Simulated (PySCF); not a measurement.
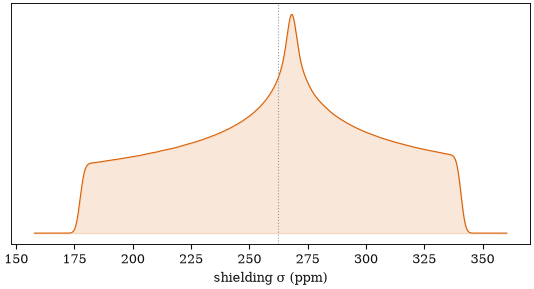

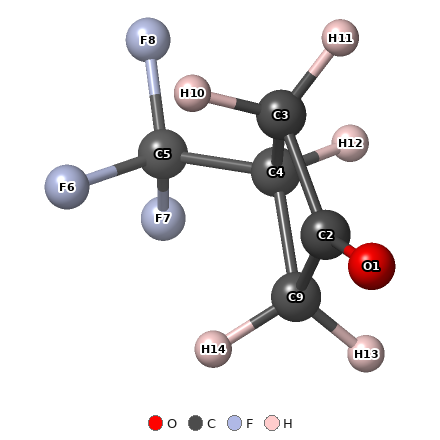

Static powder pattern (¹⁹F) from GIAO shielding tensors of C₅H₅F₃O, SMILES O=C1CC(C(F)(F)F)C1, PBE0/pcSseg-1 (IEF-PCM benzene) in PySCF, at a PBE0-D3(BJ)/def2-SVP geometry (no frequency check); absolute shielding, one fixed geometry of the isolated molecule without any motion, no dipolar terms. The dotted line is the isotropic value; skew is 3(σiso − σ22)/span.

Q: The pattern belongs to F8. Give the principal values, span and skew.

A: F8: σ11, σ22, σ33 = 177, 268, 341 ppm, isotropic 262, span 163 ppm, skew −0.11.

Run time: the PBE0/pcSseg-1 NMR shielding run behind this (14 atoms in its input) needed 20 s of wall time on one thread of Arm Neoverse V2, with a peak memory of 0.97 GiB. The host was shared with other jobs.
